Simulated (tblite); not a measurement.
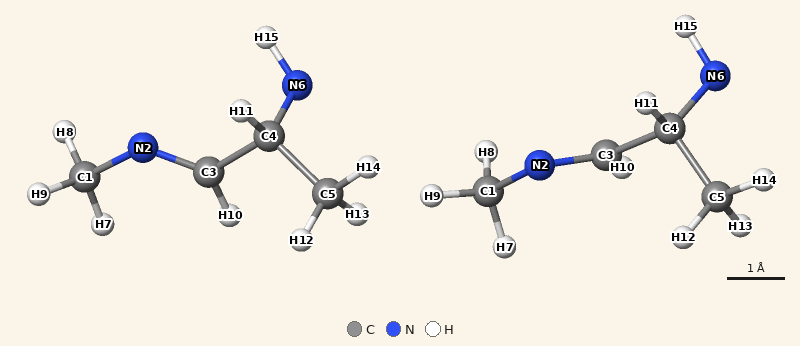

Two geometries of C$_{4}$H$_{9}$N$_{2}$ (multiplicity 2), drawn at one scale. One is the start of a relaxation, the other its converged end. Style: ball-and-stick. Shown at a tilt.

All numbers below come from tblite, GFN2-xTB geometry optimisation, gas phase. 

Question: Which of the two is the end point?

Answer: The left one is the relaxed one. The atom that moves furthest after the best rigid fit is H10 (0.98 Å). By element the largest moves are H 0.98 Å, N 0.48 Å, C 0.31 Å. Among the contacts that change: C4–N6 1.464 → 1.399 Å, C1–N2 1.475 → 1.426 Å, N2–C3 1.291 → 1.251 Å, N6–H15 1.035 → 1.016 Å. Among the angles between lasting bonds that change: C1–N2–C3 111.1° → 122.9°, C3–C4–N6 107.2° → 98.2°, C4–N6–H15 108.2° → 111.6°. Among other motions, groups turn about C1–N2 by about 60°, C3–C4 by about 45°. After 145 geometry steps the energy has fallen by 9.28 kcal/mol. The run took 0.59 s on 1 thread of Arm Neoverse V2, on a shared host.
